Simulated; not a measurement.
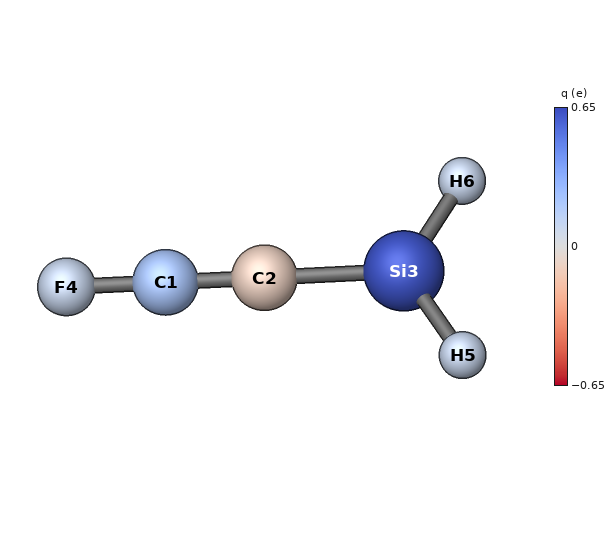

Atoms are coloured by their Mulliken charges. Charge +1, singlet. The computed structure is the end point of a PBE-D4/def2-SVP optimisation. No frequency run is at hand to confirm it as a minimum. Properties computed with RKS PBE-D4/def2-SVP.

**Which atom carries the highest charge (most positive or least negative)?**

Si3 (0.61 e).

**And the lowest?**

C2 (−0.09 e).

List the Mulliken charges.

```
atom  value (e)
  C1       0.21
  C2      −0.09
 Si3       0.61
  F4       0.09
  H5       0.09
  H6       0.09
```

Mulliken values depend strongly on the basis set and can even reverse the polarity of a bond.

Run time: the run behind this (6 atoms in its input) took 7.5 s on 2 threads of Arm Neoverse V2. The host was shared, so the time is rough. The program was a development build.
